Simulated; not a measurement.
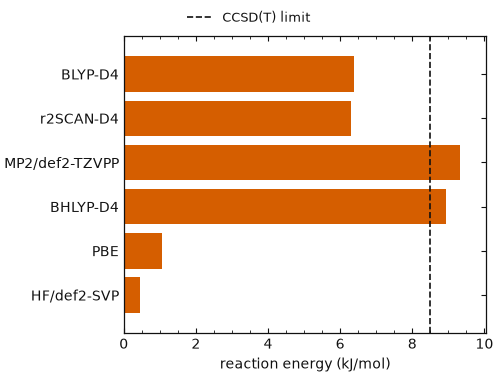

Electronic reaction energy of AlSi₂H₇S ([SiH3][AlH][S][SiH3]) + H₂S (S) → AlSiH₅S ([SiH3][AlH][SH]) + SiH₄S ([SiH3]S) (SMILES in brackets) at several levels (functionals in def2-TZVPP unless a basis is named), isolated molecules at PBE0-D4 triple-zeta geometries, minima by their frequencies, no zero-point or thermal terms. The line is frozen-core CCSD(T) at the basis limit (MP2 extrapolated from triple and quadruple zeta, plus CCSD(T) less MP2 in a smaller set). No dispersion term is added to PBE. The distance of MP2/def2-TZVPP and HF/def2-SVP to the limit includes basis error.

Which level comes closest to the line (CCSD(T) limit), and which misses most?

Closest BHLYP-D4 (8.9 kJ/mol), against 8.5 kJ/mol; farthest HF/def2-SVP (0.4 kJ/mol).

What do zero-point energy and temperature add?

Zero-point change 1.4 kJ/mol; at 298.15 K and 1 bar the CCSD(T) limit plus thermal terms gives an enthalpy of reaction of 7.7 and a free energy of 2.3 kJ/mol (harmonic PBE0-D4 modes, ideal gas).

Note: one conformer of each flexible molecule.
